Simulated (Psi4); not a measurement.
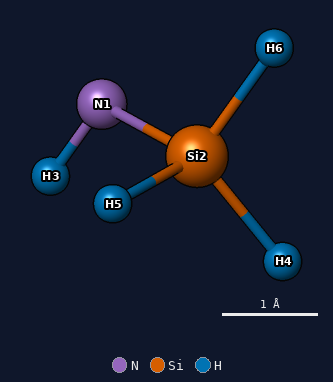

*The structure as given in the input (ball-and-stick view, seen at a tilt; atoms are numbered from 1 in the order of the input).*

Bond lengths as drawn: H–N 1.03 Å, H–Si 1.48 to 1.49 Å and N–Si 1.77 Å.

# Run report: SiNH4 (charge +1), single-point calculation

SiNH4, charge +1, computed with wB97X-D/def2-SVPD, RKS (Psi4 1.11).

The geometry was optimised with wB97X-D/def2-SVPD.

**Input (input.dat)**
```
memory 1.6 GB

molecule geom {
  1 1
  N      1.12486703    -1.59742896     1.72337353
  Si    -0.38885650     0.66694104    -0.21150571
  H      1.77164470    -3.13090958     0.72991994
  H     -2.48468561    -0.53210908    -1.67261549
  H      1.49848101     1.72989120    -2.02149673
  H     -1.41406505     2.71978266     1.40249237
  units bohr
  symmetry c1
}

set {
  basis def2-SVPD
}

e_tot, wfn = energy('wb97x-d', return_wfn=True)
```

Machine: 1 thread of AMD EPYC 7571, 32 GiB of memory available, shared host.

Run as:
```bash
psi4 input.dat output.dat -n 1
```

**Output**
```
Psi4 1.11 release

   => Loading Basis Set <=

    Name: DEF2-SVPD
    Role: ORBITAL
    Keyword: BASIS

   => WB97X-D: Empirical Dispersion <=

    Chai and Head-Gordon Dispersion Correction

        s6 =       1.000000

         ---------------------------------------------------------
                                   SCF
                              RKS Reference
                        1 Threads,   1525 MiB Core
         ---------------------------------------------------------

  ==> Geometry <==

    Molecular point group: c1
    Full point group: C1

    Geometry (in Bohr), charge = 1, multiplicity = 1:

       Center              X                  Y                   Z               Mass
    ------------   -----------------  -----------------  -----------------  -----------------
         N            1.032736563980    -1.534028347106     1.361694401964    14.003074004430
         SI          -0.480986966020     0.730341652894    -0.573184838036    27.976926534650
         H            1.679514233980    -3.067508967106     0.368240811964     1.007825032230
         H           -2.576816076020    -0.468708467106    -2.034294618036     1.007825032230
         H            1.406350543980     1.793291812894    -2.383175858036     1.007825032230
         H           -1.506195516020     2.783183272894     1.040813241964     1.007825032230

  Running in c1 symmetry.

  Rotational constants: A =      2.48762  B =      0.44082  C =      0.43155 [cm^-1]
  Rotational constants: A =  74577.05364  B =  13215.45441  C =  12937.62740 [MHz]
  Nuclear repulsion =   56.316883109602067

  Charge       = 1
  Multiplicity = 1
  Electrons    = 24
  Nalpha       = 12
  Nbeta        = 12

  ==> Algorithm <==

  SCF Algorithm Type is DF.
  DIIS enabled.
  MOM disabled.
  Fractional occupation disabled.
  Guess Type is SAD.
  Energy threshold   = 1.00e-06
  Density threshold  = 1.00e-06
  Integral threshold = 1.00e-12

  ==> Primary Basis <==

  Basis Set: DEF2-SVPD
    Blend: DEF2-SVPD
    Number of shells: 34
    Number of basis functions: 76
    Number of Cartesian functions: 80
    Spherical Harmonics?: true
    Max angular momentum: 2

  ==> DFT Potential <==

   => LibXC <=

    Version 7.1.2

   => Composite Functional: WB97X-D <=

    wB97X-D Hyb-GGA Exchange-Correlation Functional

    Deriv               =              1
    GGA                 =           TRUE
    Meta                =          FALSE

    Exchange Hybrid     =           TRUE
    MP2 Hybrid          =          FALSE

   => Exchange-Correlation Functionals <=

    1.0000   wB97X-D range-separated functional

   => Exact (HF) Exchange <=

    0.7780            HF,LR [omega = 0.2000]
    0.2220               HF

   => LibXC Density Thresholds  <==

    XC_HYB_GGA_XC_WB97X_D:  1.00E-14

   => Molecular Quadrature <=

    Radial Scheme          =       TREUTLER
    Pruning Scheme         =           NONE
    Nuclear Scheme         =       TREUTLER

    Blocking Scheme        =         OCTREE
    BS radius alpha        =              1
    Pruning alpha          =              1
    Radial Points          =             75
    Spherical Points       =            302
    Total Points           =         131563
    Total Blocks           =           1051
    Max Points             =            256
    Max Functions          =             76
    Weights Tolerance      =       1.00E-15

   => Loading Basis Set <=

    Name: (DEF2-SVPD AUX)
    Role: JKFIT
    Keyword: DF_BASIS_SCF

  ==> Integral Setup <==

  DFHelper Memory: AOs need 0.038 GiB; user supplied 0.845 GiB.
  SCF_SUBTYPE=INCORE selected. In-core MEM_DF algorithm will be used.
  Using in-core AOs.

  ==> MemDFJK: Density-Fitted J/K Matrices <==

    J tasked:                   Yes
    K tasked:                   Yes
    wK tasked:                  Yes
    Omega:                2.000E-01
    Memory [MiB]:               864
    Algorithm:                 Core
    Schwarz Cutoff:           1E-12
    Mask sparsity (%):       0.0346
    Fitting Condition:        1E-10

   => Auxiliary Basis Set <=

  Basis Set: (DEF2-SVPD AUX)
    Blend: DEF2-UNIVERSAL-JKFIT
    Number of shells: 87
    Number of basis functions: 277
    Number of Cartesian functions: 328
    Spherical Harmonics?: true
    Max angular momentum: 4

  Cached 100.0% of DFT collocation blocks in 0.273 [GiB].

  Minimum eigenvalue in the overlap matrix is 5.3889539530E-04.
  Reciprocal condition number of the overlap matrix is 7.8073970573E-05.
    Using symmetric orthogonalization.

  ==> Pre-Iterations <==

  SCF Guess: Superposition of Atomic Densities via on-the-fly atomic UHF (no occupation information).

   -------------------------
    Irrep   Nso     Nmo
   -------------------------
     A         76      76
   -------------------------
    Total      76      76
   -------------------------

  ==> Iterations <==

                           Total Energy        Delta E     RMS |[F,P]|

   @DF-RKS iter SAD:  -345.71699129287168   -3.45717e+02   0.00000e+00
   @DF-RKS iter   1:  -345.97302698689867   -2.56036e-01   2.95122e-03 DIIS/ADIIS
   @DF-RKS iter   2:  -345.98014320166118   -7.11621e-03   3.20281e-03 DIIS/ADIIS
   @DF-RKS iter   3:  -346.01223400049139   -3.20908e-02   4.29172e-04 DIIS/ADIIS
   @DF-RKS iter   4:  -346.01324405236261   -1.01005e-03   1.44841e-04 DIIS/ADIIS
   @DF-RKS iter   5:  -346.01336647430878   -1.22422e-04   4.64131e-05 DIIS
   @DF-RKS iter   6:  -346.01338315839041   -1.66841e-05   1.47993e-05 DIIS
   @DF-RKS iter   7:  -346.01338485937288   -1.70098e-06   2.30719e-06 DIIS
   @DF-RKS iter   8:  -346.01338499066179   -1.31289e-07   1.41900e-06 DIIS
   @DF-RKS iter   9:  -346.01338506321900   -7.25572e-08   9.25684e-07 DIIS
  Energy and wave function converged.

  ==> Post-Iterations <==

   Electrons on quadrature grid:
      Ntotal   =   24.0000018066 ; deviation = 1.807e-06

    Orbital Energies [Eh]
    ---------------------

    Doubly Occupied:

       1A    -66.541312     2A    -14.842815     3A     -5.674135
       4A     -4.023991     5A     -4.021741     6A     -4.019181
       7A     -1.233759     8A     -0.909331     9A     -0.805129
      10A     -0.708578    11A     -0.705158    12A     -0.653673

    Virtual:

      13A     -0.430104    14A     -0.147286    15A     -0.102006
      16A     -0.091289    17A     -0.090369    18A     -0.060667
      19A     -0.011830    20A     -0.004398    21A      0.011700
      22A      0.033880    23A      0.055743    24A      0.081387
      25A      0.085051    26A      0.097879    27A      0.101774
      28A      0.124451    29A      0.138432    30A      0.172547
      31A      0.178921    32A      0.181769    33A      0.198461
      34A      0.226133    35A      0.239250    36A      0.259273
      37A      0.265382    38A      0.288208    39A      0.301025
      40A      0.358953    41A      0.378459    42A      0.421356
      43A      0.424618    44A      0.473180    45A      0.511657
      46A      0.551462    47A      0.599858    48A      0.615419
      49A      0.620897    50A      0.677180    51A      0.710208
      52A      0.790614    53A      0.846622    54A      0.850925
      55A      0.875460    56A      0.909351    57A      0.949747
      58A      1.131613    59A      1.221409    60A      1.427907
      61A      1.500246    62A      1.536989    63A      1.538062
      64A      1.603441    65A      1.682064    66A      1.734715
      67A      1.737091    68A      1.859485    69A      1.906267
      70A      2.070825    71A      2.122842    72A      2.124425
      73A      2.287656    74A      2.343474    75A      2.465320
      76A      3.111905

    Final Occupation by Irrep:
              A
    DOCC [    12 ]
    NA   [    12 ]
    NB   [    12 ]

  @DF-RKS Final Energy:  -346.01338506321900

   => Energetics <=

    Nuclear Repulsion Energy =             56.3168831096020668
    One-Electron Energy =                -582.2618090670199535
    Two-Electron Energy =                 200.5482958944259906
    DFT Exchange-Correlation Energy =     -20.6154941074397833
    Empirical Dispersion Energy =          -0.0012608927872589
    VV10 Nonlocal Energy =                  0.0000000000000000
    Total Energy =                       -346.0133850632189478

Computation Completed

Properties will be evaluated at   0.000000,   0.000000,   0.000000 [a0]

Properties computed using the SCF density matrix

 Multipole Moments:

 ------------------------------------------------------------------------------------
     Multipole            Electronic (a.u.)      Nuclear  (a.u.)        Total (a.u.)
 ------------------------------------------------------------------------------------

 L = 1.  Multiply by 2.5417464519 to convert [e a0] to [Debye]
 Dipole X            :          0.6939376           -0.5018084            0.1921292
 Dipole Y            :         -0.9908900            0.5268424           -0.4640476
 Dipole Z            :          0.8395320           -1.5011433           -0.6616113
 Magnitude           :                                                    0.8306524

 ------------------------------------------------------------------------------------

	total time  =          9 seconds =       0.15 minutes

    Psi4 run time: 0:00:09.44
```

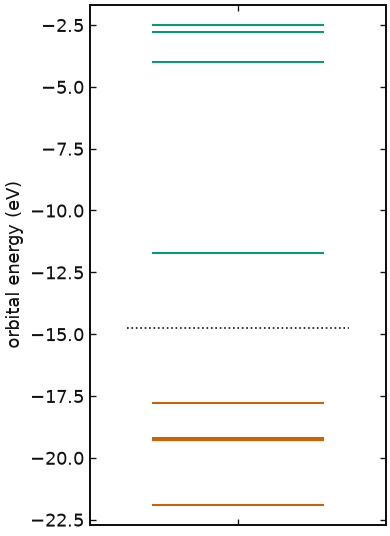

*Orbital energies near the frontier; the dotted line parts filled from empty levels, and levels within 0.02 eV of each other stand side by side.*

Highest filled −17.79 eV, lowest empty −11.70 eV, 6.09 eV apart.

**Results in brief**

- outcome: converged
- total energy: −346.013385 hartree
- dispersion energy: −0.001261 hartree
- basis functions: 76
- HOMO: −17.79 eV
- LUMO: −11.70 eV
- wall time: 12 s
- peak memory: 0.51 GiB
